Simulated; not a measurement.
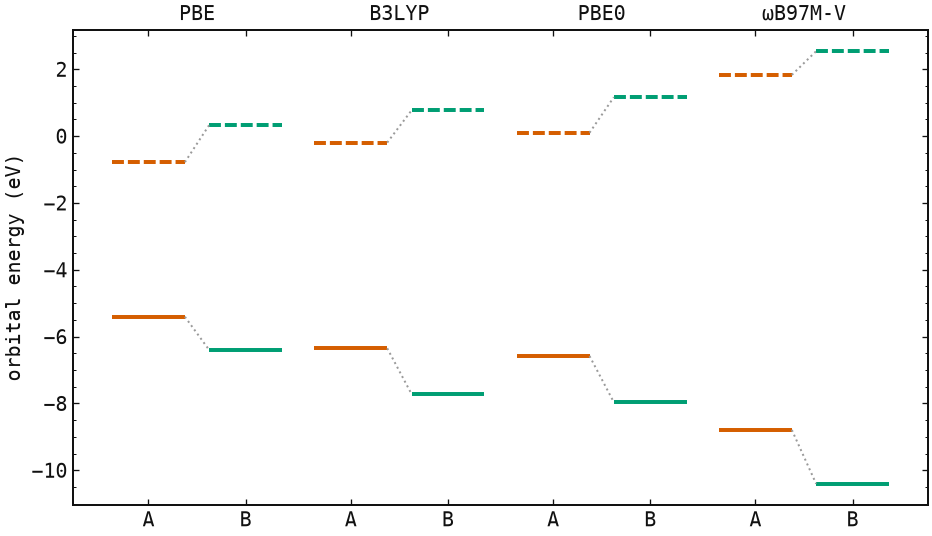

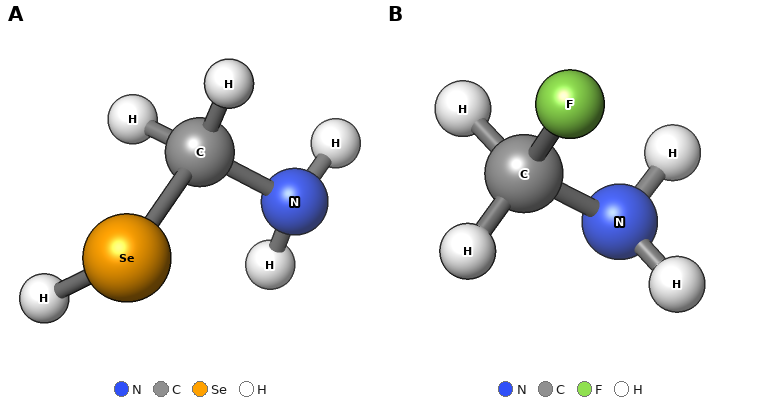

One change: A, CH₅NSe (SMILES NC[SeH]), becomes B, CH₄FN (SMILES NCF). SeH on C is replaced by F. HOMO (solid) and LUMO (dashed) computed in def2-TZVPP at PBE0-D4/def2-TZVP geometries, both minima by their frequencies, gas phase. Empty levels above zero depend strongly on the basis.

### What does the change do to HOMO and LUMO?

PBE: the HOMO falls by 0.99 eV, the LUMO rises by 1.11 eV, and the separation goes from 4.63 to 6.73 eV. B3LYP: the HOMO falls by 1.37 eV, the LUMO rises by 0.96 eV, and the separation goes from 6.16 to 8.49 eV. PBE0: the HOMO falls by 1.38 eV, the LUMO rises by 1.06 eV, and the separation goes from 6.68 to 9.13 eV. ωB97M-V: the HOMO falls by 1.61 eV, the LUMO rises by 0.71 eV, and the separation goes from 10.63 to 12.95 eV.

### Do the functionals agree on the effect?

They agree on the direction for both levels; the HOMO shift lies between −1.61 and −0.99 eV and the LUMO shift between 0.71 and 1.11 eV, while the separations themselves differ by up to 6.2 eV between functionals.
